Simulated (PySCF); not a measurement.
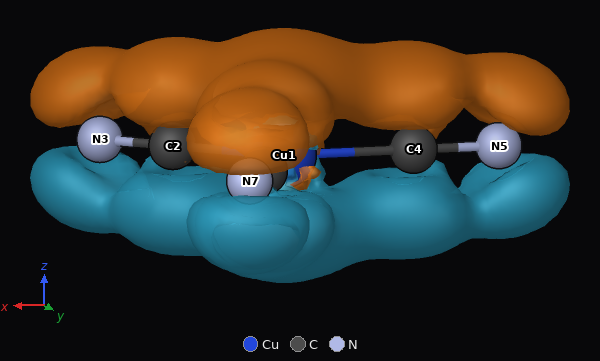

Figure. [Cu(CN)3]2- (C3CuN3, charge −2). Change of the electron density in a uniform field of 0.10 V/Å, surfaces at ±0.0005 e/Å³ (light blue: gain, orange: loss).

PySCF calculation, BP86/def2-SVP, gas phase; geometry: GFN2-xTB. This is a single-reference result, which may miss multireference character in this system. No frequency check shows the geometry to be a minimum. For an anion such functionals hold the outermost electrons too loosely, so the response is rough. GFN2-xTB bond lengths at metals and heavier atoms can be off by up to 0.1 Å and shapes distorted, which carries into these values. The basis has no diffuse functions, which an anion needs.

**Along which Cartesian direction does the field point?**

Along +z: electrons gather on the −z side, against the field.

**What dipole is induced, and what polarisability does it imply?**

The induced dipole is 0.18 D (along the field); α along this axis, from the fields in both directions, is 35 bohr³ (5.1 Å³).

**Which atoms gain and lose the most charge?**

Hardly any: no atom's Hirshfeld charge changes by as much as 0.002 e. The density shifts from one side of each atom to the other; 0.021 electrons are displaced in all.

Run time: the PySCF run behind this (7 atoms in its input) took 62 s of wall time on one thread of Arm Neoverse V1. The host was shared with other jobs, which can slow a run.
